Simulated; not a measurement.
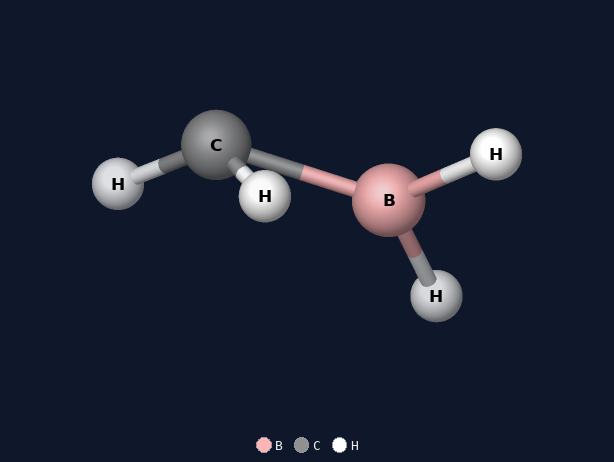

Starting geometry of the run.

The calculation was set up as follows.

```yaml
crystal:
  periodic: [false, false, false]
  atoms:
    - {symbol: B, position_ang: [0.021439, -0.708296, 0.048879]}
    - {symbol: C, position_ang: [-0.022359, 0.739027, -0.050903]}
    - {symbol: H, position_ang: [1.031063, -1.351527, -0.217631]}
    - {symbol: H, position_ang: [-0.948671, -1.368500, 0.405436]}
    - {symbol: H, position_ang: [0.398712, 0.318161, 0.404619]}
    - {symbol: H, position_ang: [-0.908833, 1.337245, 0.180324]}
basis:
  gaussian: {orbitals: def2-SVPD}
total_charge: -1
hamiltonian: {xc: pbe, dispersion: d4}
relax: {f_tol: 0.03, max_steps: 250}
```

Command:

```sh
dft run in.yaml --threads 2 --pin off --events-out ev --progress --plain --max-ram 4352MiB
```

Output (its end):

```
mean field -1773.90896780 eV, -65.1899521681 hartree, gradient 1.7e-5 eV, S^2 0.000000; 1 other end points of the search recorded, 0 dependent functions left out
the calculation of the forces begins
reference -1773.90900960 eV, -65.1899537040 hartree; 8, 8 occupied and 64, 64 virtual orbitals, 584 factors
Total energy: -1773.98637599 eV, -65.1927968666 hartree
Atom 0 at    -0.099692    -0.885122     0.061498 Å, force    -0.004792     0.011896    -0.000658 eV/Å
Atom 1 at    -0.039546     0.571303     0.196877 Å, force    -0.001013    -0.001103     0.007678 eV/Å
Atom 2 at     0.920999    -1.587636    -0.051083 Å, force     0.008613     0.001490    -0.003496 eV/Å
Atom 3 at    -1.178617    -1.505121     0.050787 Å, force    -0.002754    -0.003937     0.002786 eV/Å
Atom 4 at     0.904968     1.155537     0.209650 Å, force    -0.007388    -0.009864     0.000233 eV/Å
Atom 5 at    -0.936762     1.217149     0.302995 Å, force     0.007334     0.001517    -0.006543 eV/Å
Dipole moment:     0.012724     0.299067     0.028758 e Å
```

The calculation behind this (6 atoms in its input) took 7 s on 2 threads of Arm Neoverse V2. The host was shared with other jobs. The program was a development build.
